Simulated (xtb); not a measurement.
**C6H7N (aniline): GFN1-xTB**

Aim: the vertical ionisation energy of C6H7N (aniline) at GFN1-xTB, from 2 runs. 

The results are computed with xtb 6.7.1 later snapshot.

12 further runs of the same task are left out: 12 set aside as unsound or not needed.

**1. The structure to begin with**

The species is C6H7N (14 atoms), meant as a singlet with charge 0. SMILES: `Nc1ccccc1`. The shape is that of a PBE0-D4/def2-TZVP optimisation. This is one conformer, not always the lowest.

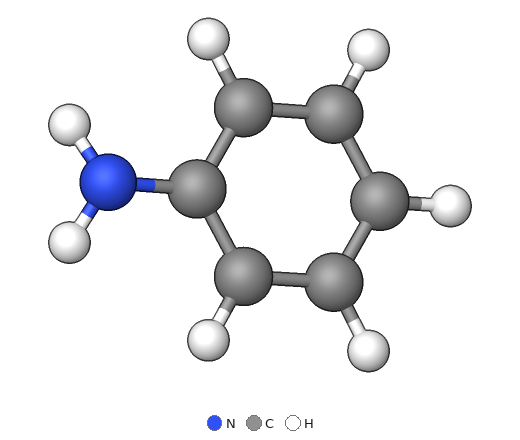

Viewed from a chosen angle; nitrogen blue, carbon grey, hydrogen white.

**2. Energy and forces at GFN1-xTB**

.CHRG

```
0
```

.UHF

```
0
```

in.coord

```
$coord angs
     0.4373100    -1.3819300     1.7940000  N
     0.1734900    -0.5519700     0.7157600  C
     0.5568000    -0.9174200    -0.5759200  C
     0.3415000    -0.0611700    -1.6416000  C
    -0.2572500     1.1756100    -1.4498200  C
    -0.6390400     1.5423400    -0.1673700  C
    -0.4282300     0.6934200     0.9050600  C
     0.5436600    -2.3577400     1.5711200  H
    -0.1428700    -1.2350000     2.6033100  H
     1.0304400    -1.8802800    -0.7395800  H
     0.6462800    -0.3675200    -2.6362100  H
    -0.4245900     1.8425400    -2.2865300  H
    -1.1097400     2.5041600     0.0039400  H
    -0.7277700     0.9949600     1.9038500  H
$end
```

Run with:

```sh
$ xtb --gfn 1 --grad -- in.coord > out.txt
```

Output (excerpt; [...] marks lines left out):

```text
* xtb version 6.7.1
[...]
          :  # basis functions                  42          :
[...]
          :  # electrons                        36          :
[...]
          :  Hamiltonian                  GFN1-xTB          :
[...]
          :  net charge                          0          :
          :  unpaired electrons                  0          :
[...]
   *** convergence criteria satisfied after 9 iterations ***
[...]
         ::                     SUMMARY                     ::
         :::::::::::::::::::::::::::::::::::::::::::::::::::::
         :: total energy             -19.652806373274 Eh    ::
         :: gradient norm              0.008191272159 Eh/a0 ::
         :: HOMO-LUMO gap              3.916276338401 eV    ::
         ::.................................................::
         :: SCC energy               -19.981063401118 Eh    ::
         :: -> electrostatic           0.015230689724 Eh    ::
         :: repulsion energy           0.334104618007 Eh    ::
         :: dispersion energy         -0.005847590163 Eh    ::
         :: halogen bond corr.         0.000000000000 Eh    ::
         :: add. restraining           0.000000000000 Eh    ::
         :: total charge              -0.000000000000 e     ::
         :::::::::::::::::::::::::::::::::::::::::::::::::::::
[...]
        18        2.0000           -0.3923850             -10.6773 (HOMO)
        19                         -0.2484645              -6.7611 (LUMO)
[...]
     #   Z sym  total        # sym  WBO       # sym  WBO       # sym  WBO
 ---------------------------------------------------------------------------
     1   7      3.133 --     2      1.109     8      0.935     9      0.935
     2   6      3.958 --     7      1.361     3      1.361     1      1.109
     3   6      3.991 --     4      1.462     2      1.361    10      0.973
                             6      0.105
     4   6      3.996 --     3      1.462     5      1.430    11      0.974
                             7      0.105
     5   6      3.995 --     4      1.430     6      1.430    12      0.975
     6   6      3.996 --     7      1.462     5      1.430    13      0.974
                             3      0.105
     7   6      3.991 --     6      1.462     2      1.361    14      0.973
                             4      0.105
     8   1      0.962 --     1      0.935
     9   1      0.962 --     1      0.935
[...]
          | TOTAL ENERGY              -19.652806373274 Eh   |
          | GRADIENT NORM               0.008191272159 Eh/α |
          | HOMO-LUMO GAP               3.916276338401 eV   |
           -------------------------------------------------
[...]
```

Standard error:

```text
normal termination of xtb
```

Run time: 0.038 s. Hardware: 1 thread of Arm Neoverse N1, shared host.

**3. The doublet cation at the same level**

input.xyz

```xyz
14

N      0.43731000    -1.38193000     1.79400000
C      0.17349000    -0.55197000     0.71576000
C      0.55680000    -0.91742000    -0.57592000
C      0.34150000    -0.06117000    -1.64160000
C     -0.25725000     1.17561000    -1.44982000
C     -0.63904000     1.54234000    -0.16737000
C     -0.42823000     0.69342000     0.90506000
H      0.54366000    -2.35774000     1.57112000
H     -0.14287000    -1.23500000     2.60331000
H      1.03044000    -1.88028000    -0.73958000
H      0.64628000    -0.36752000    -2.63621000
H     -0.42459000     1.84254000    -2.28653000
H     -1.10974000     2.50416000     0.00394000
H     -0.72777000     0.99496000     1.90385000
```

Run with:

```sh
$ xtb input.xyz --chrg 1 -u 1 --grad --gfn 1 > out.txt
```

Output (excerpt; [...] marks lines left out):

```text
* xtb version 6.7.1
[...]
          :  # basis functions                  42          :
[...]
          :  # electrons                        35          :
[...]
          :  Hamiltonian                  GFN1-xTB          :
[...]
          :  net charge                          1          :
          :  unpaired electrons                  1          :
[...]
   *** convergence criteria satisfied after 11 iterations ***
[...]
         ::                     SUMMARY                     ::
         :::::::::::::::::::::::::::::::::::::::::::::::::::::
         :: total energy             -19.147285852295 Eh    ::
         :: gradient norm              0.077990282090 Eh/a0 ::
         :: HOMO-LUMO gap              4.267881224051 eV    ::
         ::.................................................::
         :: SCC energy               -19.475542880139 Eh    ::
         :: -> electrostatic           0.111774962570 Eh    ::
         :: repulsion energy           0.334104618007 Eh    ::
         :: dispersion energy         -0.005847590163 Eh    ::
         :: halogen bond corr.         0.000000000000 Eh    ::
         :: add. restraining           0.000000000000 Eh    ::
         :: total charge               1.000000000000 e     ::
         :::::::::::::::::::::::::::::::::::::::::::::::::::::
[...]
        18        1.0000           -0.6183235             -16.8254 (HOMO)
        19                         -0.4614817             -12.5576 (LUMO)
[...]
          | TOTAL ENERGY              -19.147285852295 Eh   |
          | GRADIENT NORM               0.077990282090 Eh/α |
          | HOMO-LUMO GAP               4.267881224051 eV   |
           -------------------------------------------------
[...]
```

Standard error:

```text
normal termination of xtb
```

Run time: 0.042 s. Hardware: 1 thread of Arm Neoverse N1, shared host.

**4. Results**

Level: GFN1-xTB.

| quantity | value |
| --- | --- |
| singlet C6H7N: total energy | -19.65281 Eh |
| singlet C6H7N: dipole moment | 2.17 D |
| singlet C6H7N: HOMO energy | -10.68 eV |
| singlet C6H7N: LUMO energy | -6.76 eV |
| singlet C6H7N: HOMO–LUMO gap | 3.92 eV |
| singlet C6H7N: dispersion energy | -15.35 kJ/mol |
| singlet C6H7N: largest force on an atom | 0.219 eV/Å |
| doublet cation: total energy | -19.14729 Eh |
| doublet cation: HOMO energy (partly filled) | -16.83 eV |
| doublet cation: LUMO energy | -12.56 eV |
| doublet cation: dispersion energy | -15.35 kJ/mol |
| doublet cation: largest force on an atom | 2.192 eV/Å |
| vertical ionisation energy (to the doublet cation) | 13.756 eV |

In words: The vertical ionisation energy comes to 13.76 eV (317 kcal/mol). xTB total energies overstate such differences by several eV unless an empirical shift is taken off; none is applied here.
